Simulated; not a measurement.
# Metal on semiconductor: SiC/WS2/ZrN, part 5 of 6

Is SiC/WS2/ZrN a contact for electrons or for holes? The semiconductor is SiC zinc blende(111), undoped, with its far face capped by hydrogen, and the metal is ZrN rock salt(111), with WS2 3R layers between them (two layers in the relaxed core). After relaxation the nearest pair at the metal is Zr–S at 2.80 Å, at a slant. The common net has a side of 3.097 Å, which strains the semiconductor by +0.0 %, the layer between by -2.3 % and the metal by -4.8 %, against typed lattice constants near PBE's. The first steps treat the bulk crystals alone.

PBE+D3(BJ) DFT, plane waves, PAW files (the session's first sound run).

So far. Step 4 (Relaxation): The largest force component on a free atom ends at 0.030 eV/Å. At one or more of this run's solves the program warned of density in the dipole ramp over its bound, where dipole, forces and levels can be off. Step 5 (T(E) from the semiconductor into the metal, atomic …): The semiconductor's channels close between -1.20 and +0.15 eV.

## (6) T(E) from the semiconductor into the metal, atomic planes in the barrier 6, gap between the electrodes 14.01 Å

Level of this step: PBE DFT, plane waves, PAW files; ballistic transmission by layer matching between semi-infinite leads.

System of this step: SiC/WS2/ZrN. The cell holds 34 atoms: 7 C, 7 Si, 4 S, 2 W, 7 Zr, 6 N and 1 H. Its edges and angles: a = 3.097 Å, b = 3.097 Å, c = 61.062 Å, α = 90.0°, β = 90.0°, γ = 120.0°. Regions: left electrode, 14 atoms (7 C and 7 Si); barrier, 6 atoms (4 S and 2 W); right electrode, 13 atoms (7 Zr and 6 N). Vacuum lies along c.

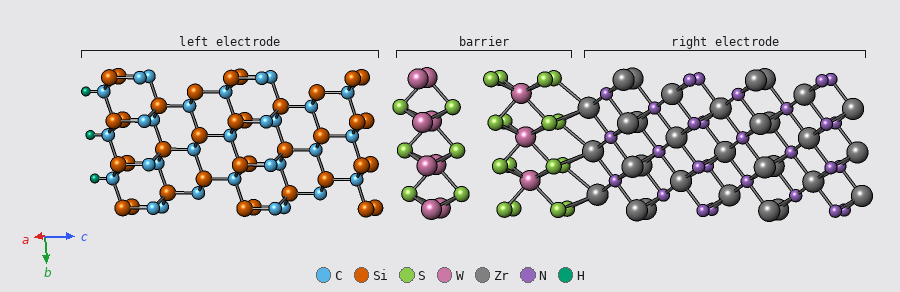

The cell of this step (carbon blue, silicon orange, sulfur green, tungsten pink, zirconium grey, nitrogen purple, hydrogen teal). Bonds to atoms that aren't drawn are left out. 1×3×1 cells are drawn. Some periodic images of atoms are drawn too.

A thicker layer between them.

Contents of input.yaml:

```yaml
crystal:
  lattice:
    - [3.097, 0.0, 0.0]
    - [-1.5485, 2.6820806755, 0.0]
    - [0.0, 0.0, 61.0615729026]
  atoms:
    - { symbol: C, position: [0.66666667, 0.33333333, 0.1326529864] }
    - { symbol: Si, position: [0.0, 0.0, 0.1428497174] }
    - { symbol: C, position: [0.0, 0.0, 0.1737157392] }
    - { symbol: Si, position: [0.33333333, 0.66666667, 0.1839124702] }
    - { symbol: C, position: [0.33333333, 0.66666667, 0.214778492] }
    - { symbol: Si, position: [0.66666667, 0.33333333, 0.2249752231] }
    - { symbol: C, position: [0.66666667, 0.33333333, 0.2558412449] }
    - { symbol: Si, position: [0.0, 0.0, 0.2660379759] }
    - { symbol: C, position: [0.0, 0.0, 0.2969039977] }
    - { symbol: Si, position: [0.33333333, 0.66666667, 0.3071007287] }
    - { symbol: C, position: [0.33333333, 0.66666667, 0.3379667505] }
    - { symbol: Si, position: [0.66666667, 0.33333333, 0.3481634815] }
    - { symbol: C, position: [0.66666667, 0.33333333, 0.3792247722] }
    - { symbol: Si, position: [0.0, 0.0, 0.3887423193] }
    - { symbol: S, position: [0.33333333, 0.66666667, 0.4279995956] }
    - { symbol: W, position: [0.0, 0.0, 0.4548032552] }
    - { symbol: S, position: [0.33333333, 0.66666667, 0.4808381763] }
    - { symbol: S, position: [0.0, 0.0, 0.5286290486] }
    - { symbol: W, position: [0.66666667, 0.33333333, 0.554587655] }
    - { symbol: S, position: [0.0, 0.0, 0.5829262872] }
    - { symbol: Zr, position: [0.33333333, 0.66666667, 0.6182486019] }
    - { symbol: "N", position: [0.66666667, 0.33333333, 0.6406830523] }
    - { symbol: Zr, position: [0.0, 0.0, 0.6624918126] }
    - { symbol: "N", position: [0.33333333, 0.66666667, 0.684778793] }
    - { symbol: Zr, position: [0.66666667, 0.33333333, 0.7070657734] }
    - { symbol: "N", position: [0.0, 0.0, 0.7293527538] }
    - { symbol: Zr, position: [0.33333333, 0.66666667, 0.7516397342] }
    - { symbol: "N", position: [0.66666667, 0.33333333, 0.7739267146] }
    - { symbol: Zr, position: [0.0, 0.0, 0.7962136951] }
    - { symbol: "N", position: [0.33333333, 0.66666667, 0.8185006755] }
    - { symbol: Zr, position: [0.66666667, 0.33333333, 0.8407876559] }
    - { symbol: "N", position: [0.0, 0.0, 0.8630746363] }
    - { symbol: Zr, position: [0.33333333, 0.66666667, 0.8853616167] }
    - { symbol: H, position: [0.66666667, 0.33333333, 0.1146383833] }
kpoints:
  mp_grid: { grid: [12, 12, 1] }
scf:
  occupations: { method: fermi_dirac, width: 0.1 }
  max_iter: 150
hamiltonian:
  xc: pbe
efield:
  axis: 3
  dipole_correction: true
output:
  transmission:
    kmesh: [18, 18]
    e_range: [-2.5, 2.5]
    de: 0.05
    leads: [[5, 7], [26, 28]]
  dos: { projected: true, e_range: [-6, 5], de: 0.05 }
  write_potential: true
  write_density: true
  volumetric_format: npy
```

Command:

```console
> dft run input.yaml --threads 4 --pin off --max-ram 16384MiB --backend cpu --events-out ev --progress --plain --runs-dir out
```

Numbers of over 12 decimals in the logs are rounded to 6 here.

Output:

```text
[...]
Crystal: 34 atoms, lattice volume = 507.202 Å³
Basis set: ecut = 420 eV, 9865 PW (Γ)
Bands: 146, of which v1, the nominal top of the filled ones, is band 112 counted from 1 (111 counted from 0)
Symmetry: 6 space group operations
[...]
k-points: 19 of 144 (time reversal used)
[...]
SCF iter   1: F=—  HF=-62217.236087 eV  |F-HF|=—  |Δ(HF+E_count)|=         —  Δρ=1.07e-2  dr2=9.61e1  ethr=1.77e-3  p=-0.123 e·Å  D=-4.40e-2 V/Å  ΔV_dip=2.69 eV  dr2_dipole=3.15e1  V_vac-E_F(+/−)=5.05/2.49 eV  ⟨swp⟩=7.6  Hψ=13910  notcnv=0  defer=32
[...]
SCF iter  22: F=-62216.600300 eV  HF=-62216.600300 eV  |F-HF|=7.06e-8  |Δ(HF+E_count)|=   3.43e-8  Δρ=1.55e-6  dr2=7.99e-8  ethr=4.48e-11  p=-0.067 e·Å  D=-2.38e-2 V/Å  ΔV_dip=1.45 eV  dr2_dipole=1.16e-9  V_vac-E_F(+/−)=4.41/3.03 eV  ⟨swp⟩=16.1  Hψ=11220  notcnv=0
[...]
SCF 1 converged in 22 iterations: F = -62216.600300 eV  dr2 = 7.99e-8
[...]
transmission: 215 of 2146 steps passed
transmission: 431 of 2146 steps passed
[...]
transmission: 2146 of 2146 steps passed
[...]
SCF converged after 22 iterations
Free energy (F): -62216.600300 eV
[...]
Internal energy: -62216.270818 eV  (E = F + TS)
E sigma→0 (E₀):  -62216.435559 eV
Entropy (-TS):   -0.329481 eV (-9.691 meV/atom)
Fermi energy:    10.715859 eV
Dipole field:    D = -0.023780 V/Å  (p = -0.066656 e·Å, saw-weighted, corrected)
Work function:   Φ+ = 4.4163 eV (in doubt: plateau slope 4.0e-1 eV/Å)   Φ− = 3.0255 eV
[...]
--- Band table (eV; the first three rows and the last of 19) ---
  k-point 0: bands = [... 108 lower, 10.1464, 10.5537, 10.6873, 10.6873, 11.0021, 11.0021, 11.1711, 11.3500, ... 30 higher]
  k-point 1: bands = [... 108 lower, 10.0829, 10.3439, 10.6286, 10.8687, 10.9148, 11.0370, 11.0997, 11.3718, ... 30 higher]
  k-point 2: bands = [... 108 lower, 9.7840, 10.1373, 10.3776, 10.7278, 10.9996, 11.1878, 11.2621, 11.3099, ... 30 higher]
  k-point 18: bands = [... 108 lower, 10.5938, 10.6801, 10.9314, 11.6087, 11.7165, 11.7524, 11.7591, 11.8546, ... 30 higher]
--- Transmission ---
  basis      : 73 plane waves across, 58 finite elements along
  points     : 37, standing for a mesh of 18 x 18
[...]
channels       : 0.000000e0 a spin
[...]
slowest decay  : 0.1066 /Å at (0.5000, 0.0000)
[...]
channels       : 1.240741e0 a spin
[...]
slowest decay  : 0.4374 /Å at (0.3333, 0.3333)
  junction   : crystal 0 to crystal 1, 16.88 to 45.73 Å
    transmission   : 0.000000e0 a spin
[...]
```

The job ended after 3.4 min (4 threads of Arm Neoverse V2, shared host; peak memory 2.8 GiB; 13 min of CPU time).

Numbers from this step:

| Property | Result |
| --- | --- |
| free energy | -62216.6003 eV |
| Fermi energy | 10.72 eV |
| potential step in the lower lead | 33.8 meV |
| potential step in the upper lead | 42 meV |

One spin. Transmission, zone mean against energy, zero at the Fermi level:

```
energy (eV)  transmission, zone mean
    -2.5000                   0.0149
    -2.2500                  0.00601
    -2.0000                   4.4e-4
    -1.7500                   2.3e-5
    -1.5000                  0.00132
    -1.2500                        0
    -1.0000                        0
    -0.7500                        0
    -0.5000                        0
    -0.2500                        0
     0.0000                        0
     0.2500                   3.5e-7
     0.5000                   3.4e-5
     0.7500                   1.5e-5
     1.0000                   2.7e-5
     1.2500                  0.00108
     1.5000                   0.0347
     1.5500                   0.0469
     1.7500                   0.0724
     1.9000                    0.126
     2.0000                    0.166
     2.2500                   0.0949
     2.4000                    0.123
     2.5000                    0.127
```

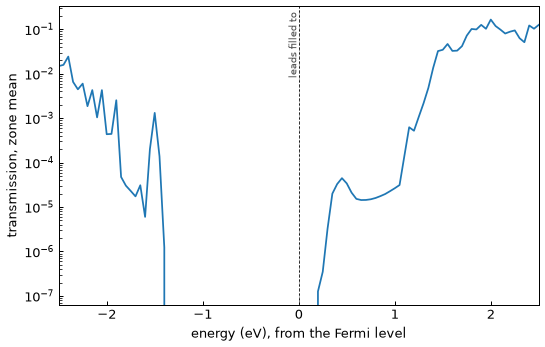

Transmission, zone mean against energy.

One spin. The open channels, zone mean by energy, zero at the Fermi level:

```
energy (eV)  lower lead  upper lead
     -2.500        1.37       0.231
     -2.000        0.75       0.417
     -1.500       0.287       0.620
     -1.000           0       0.809
     -0.500           0        1.03
      0.000           0        1.24
      0.500      0.0648         1.5
      1.000       0.176        1.63
      1.500       0.306        1.74
      2.000       0.528        1.80
      2.500       0.639        2.00
```

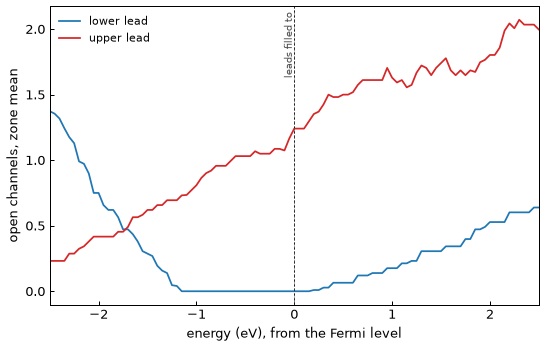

Open channels, zone mean, plotted against energy.

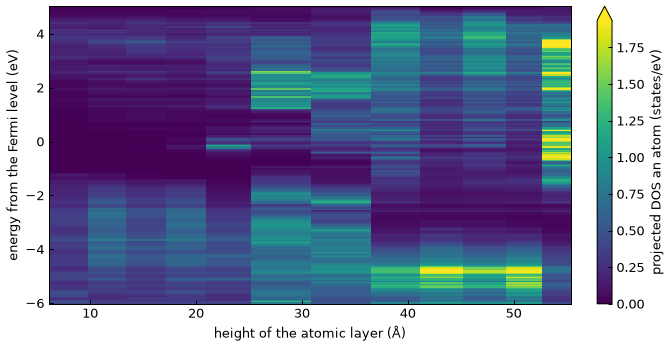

Projected DOS an atom over height of the atomic layer and energy from the Fermi level. Layers: H C Si C Si C Si C Si C Si C Si C Si S W S S W S Zr N Zr N Zr N Zr N Zr N Zr N Zr; projections on atoms miss part of the total, and the computed bands can run out at the top of the range; a column is the mean of 3 neighbouring layers, the last of those left over.

The semiconductor's channels close between -1.20 and +0.20 eV. In the worse lead the potential repeats within 42 meV, which the program flags as too much for a lead, so the metal lead, which has this step, is on the short side. At one or more of this run's solves the program warned of density in the dipole ramp over its bound, where dipole, forces and levels can be off.

## (7) T(E) from the semiconductor into the metal, atomic planes in the barrier 9, gap between the electrodes 20.11 Å

System of this step: SiC/WS2/ZrN. The cell holds 37 atoms: 7 C, 7 Si, 6 S, 3 W, 7 Zr, 6 N and 1 H. Its edges and angles: a = 3.097 Å, b = 3.097 Å, c = 67.155 Å, α = 90.0°, β = 90.0°, γ = 120.0°. Regions: left electrode, 14 atoms (7 C and 7 Si); barrier, 9 atoms (6 S and 3 W); right electrode, 13 atoms (7 Zr and 6 N). Vacuum lies along c.

A thicker layer between them.

Contents of input.yaml:

```yaml
crystal:
  lattice:
    - [3.097, 0.0, 0.0]
    - [-1.5485, 2.6820806755, 0.0]
    - [0.0, 0.0, 67.1545653072]
  atoms:
    - { symbol: C, position: [0.66666667, 0.33333333, 0.120617265] }
    - { symbol: Si, position: [0.0, 0.0, 0.1298888377] }
    - { symbol: C, position: [0.0, 0.0, 0.1579543584] }
    - { symbol: Si, position: [0.33333333, 0.66666667, 0.1672259311] }
    - { symbol: C, position: [0.33333333, 0.66666667, 0.1952914517] }
    - { symbol: Si, position: [0.66666667, 0.33333333, 0.2045630244] }
    - { symbol: C, position: [0.66666667, 0.33333333, 0.2326285451] }
    - { symbol: Si, position: [0.0, 0.0, 0.2419001178] }
    - { symbol: C, position: [0.0, 0.0, 0.2699656385] }
    - { symbol: Si, position: [0.33333333, 0.66666667, 0.2792372112] }
    - { symbol: C, position: [0.33333333, 0.66666667, 0.3073027318] }
    - { symbol: Si, position: [0.66666667, 0.33333333, 0.3165743046] }
    - { symbol: C, position: [0.66666667, 0.33333333, 0.3448173771] }
    - { symbol: Si, position: [0.0, 0.0, 0.3534713889] }
    - { symbol: S, position: [0.33333333, 0.66666667, 0.3891668182] }
    - { symbol: W, position: [0.0, 0.0, 0.4135385584] }
    - { symbol: S, position: [0.33333333, 0.66666667, 0.4372113083] }
    - { symbol: S, position: [0.0, 0.0, 0.480666073] }
    - { symbol: W, position: [0.66666667, 0.33333333, 0.5042694324] }
    - { symbol: S, position: [0.0, 0.0, 0.5279421823] }
    - { symbol: S, position: [0.66666667, 0.33333333, 0.571396947] }
    - { symbol: W, position: [0.33333333, 0.66666667, 0.5950003064] }
    - { symbol: S, position: [0.66666667, 0.33333333, 0.6207677496] }
    - { symbol: Zr, position: [0.0, 0.0, 0.6528852399] }
    - { symbol: "N", position: [0.33333333, 0.66666667, 0.673284193] }
    - { symbol: Zr, position: [0.66666667, 0.33333333, 0.6931142254] }
    - { symbol: "N", position: [0.0, 0.0, 0.7133790886] }
    - { symbol: Zr, position: [0.33333333, 0.66666667, 0.7336439518] }
    - { symbol: "N", position: [0.66666667, 0.33333333, 0.753908815] }
    - { symbol: Zr, position: [0.0, 0.0, 0.7741736782] }
    - { symbol: "N", position: [0.33333333, 0.66666667, 0.7944385414] }
    - { symbol: Zr, position: [0.66666667, 0.33333333, 0.8147034046] }
    - { symbol: "N", position: [0.0, 0.0, 0.8349682678] }
    - { symbol: Zr, position: [0.33333333, 0.66666667, 0.855233131] }
    - { symbol: "N", position: [0.66666667, 0.33333333, 0.8754979942] }
    - { symbol: Zr, position: [0.0, 0.0, 0.8957628574] }
    - { symbol: H, position: [0.66666667, 0.33333333, 0.1042371426] }
kpoints:
  mp_grid: { grid: [12, 12, 1] }
scf:
  occupations: { method: fermi_dirac, width: 0.1 }
  max_iter: 150
hamiltonian:
  xc: pbe
efield:
  axis: 3
  dipole_correction: true
output:
  transmission:
    kmesh: [18, 18]
    e_range: [-2.5, 2.5]
    de: 0.05
    leads: [[5, 7], [29, 31]]
  dos: { projected: true, e_range: [-6, 5], de: 0.05 }
  write_potential: true
  write_density: true
  volumetric_format: npy
```

Output:

```text
[...]
Crystal: 37 atoms, lattice volume = 557.813 Å³
Basis set: ecut = 420 eV, 10857 PW (Γ)
Bands: 162, of which v1, the nominal top of the filled ones, is band 125 counted from 1 (124 counted from 0)
Symmetry: 6 space group operations
[...]
k-points: 19 of 144 (time reversal used)
[...]
points     : 37, standing for a mesh of 18 x 18
[...]
channels       : 0.000000e0 a spin
[...]
slowest decay  : 0.1071 /Å at (0.5000, 0.0000)
[...]
channels       : 1.240741e0 a spin
[...]
slowest decay  : 0.4374 /Å at (0.3333, 0.3333)
  junction   : crystal 0 to crystal 1, 16.88 to 51.82 Å
    transmission   : 0.000000e0 a spin
[...]
[key lines of the parts left out:]
SCF converged after 27 iterations
Free energy (F): -74407.864666 eV
Fermi energy:    10.917993 eV
Dipole field:    D = -0.021249 V/Å  (p = -0.065504 e·Å, saw-weighted, corrected)
Work function:   Φ+ = 4.3538 eV (in doubt: plateau slope 6.7e-1 eV/Å)   Φ− = 3.0360 eV
```

Wall time 4.2 min (4 threads); peak memory 3.3 GiB.

One spin. The transmission, zone mean by energy, zero at the Fermi level:

```csv
energy (eV),"transmission, zone mean"
-2.5000,0.00848
-2.4500,0.0212
-2.2500,6.0e-4
-2.0000,5.0e-4
-1.7500,6.8e-6
-1.5000,5.8e-5
-1.2500,0
-1.0000,0
-0.7500,0
-0.5000,0
-0.2500,0
0.0000,0
0.2500,1.1e-11
0.5000,6.9e-8
0.7500,7.5e-8
1.0000,2.9e-7
1.2500,8.1e-4
1.3500,0.0235
1.5000,0.00914
1.7500,0.0846
2.0000,0.153
2.2500,0.0632
2.4500,0.0735
2.5000,0.0657
```

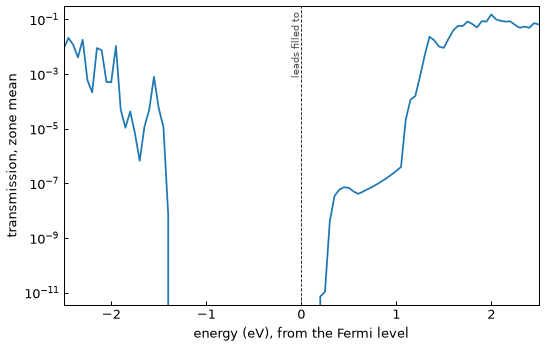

Transmission, zone mean against energy.

The semiconductor's channels close between -1.20 and +0.20 eV. In the worse lead the potential repeats within 42 meV, which the program flags as too much for a lead, so the metal lead, which has this step, is on the short side. At one or more of this run's solves the program warned of density in the dipole ramp over its bound, where dipole, forces and levels can be off.

## (8) Comparing the runs

Times are for 4 threads of Arm Neoverse V2, shared host. The series side by side:

| no. | gap between the electrodes (Å) | potential step in the lower lead (meV) | time | memory (GiB) |
| --- | --- | --- | --- | --- |
| 1 | 7.92 | 33.1 | 2.9 min | 2.4 |
| 2 | 14.01 | 33.8 | 3.4 min | 2.8 |
| 3 | 20.11 | 34.4 | 4.2 min | 3.3 |

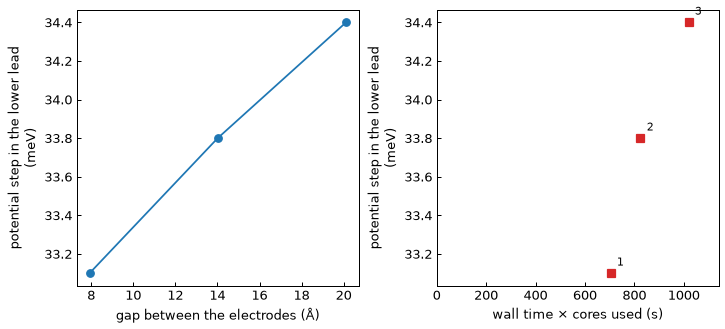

The series as plots; the last panel sets the first result against cost, with the runs numbered as in the table.

The runs together. The transmission, zone mean by energy, zero at the Fermi level:

| energy (eV) | 7.92 | 14.01 | 20.11 |
| --- | --- | --- | --- |
| -2.5000 | 0.0544 | 0.0149 | 0.00848 |
| -2.2500 | 0.00118 | 0.00601 | 6.0e-4 |
| -2.0000 | 5.2e-4 | 4.4e-4 | 5.0e-4 |
| -1.7500 | 4.0e-4 | 2.3e-5 | 6.8e-6 |
| -1.5000 | 3.0e-4 | 0.00132 | 5.8e-5 |
| -1.2500 | 0 | 0 | 0 |
| -1.0000 | 0 | 0 | 0 |
| -0.7500 | 0 | 0 | 0 |
| -0.5000 | 0 | 0 | 0 |
| -0.2500 | 0 | 0 | 0 |
| 0.0000 | 0 | 0 | 0 |
| 0.2500 | 4.0e-5 | 3.5e-7 | 1.1e-11 |
| 0.5000 | 0.00886 | 3.4e-5 | 6.9e-8 |
| 0.7500 | 0.00374 | 1.5e-5 | 7.5e-8 |
| 1.0000 | 0.00278 | 2.7e-5 | 2.9e-7 |
| 1.2500 | 0.00698 | 0.00108 | 8.1e-4 |
| 1.5000 | 0.0346 | 0.0347 | 0.00914 |
| 1.7500 | 0.123 | 0.0724 | 0.0846 |
| 2.0000 | 0.220 | 0.166 | 0.153 |
| 2.1500 | 0.244 | 0.0807 | 0.0837 |
| 2.2500 | 0.190 | 0.0949 | 0.0632 |
| 2.5000 | 0.213 | 0.127 | 0.0657 |

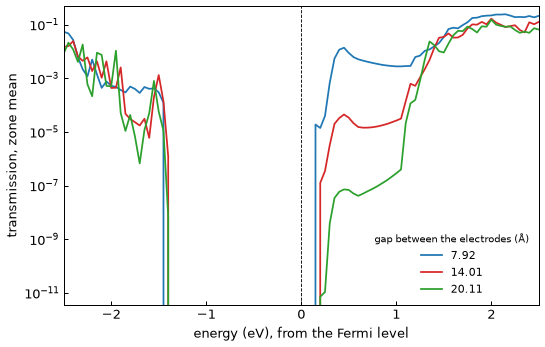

Transmission, zone mean, plotted against energy.

(Part 5 of 6 ends here.)

[Logs are printed without paths, hosts, clocks, repeated set-up lines and the standing remarks that a program may print on its own settings, such as how far it seeks lower states.]

[Hosts, paths, dates, database ids (printed as entryN), source tags and the programs' standing remarks are cut or masked in the printed files.]
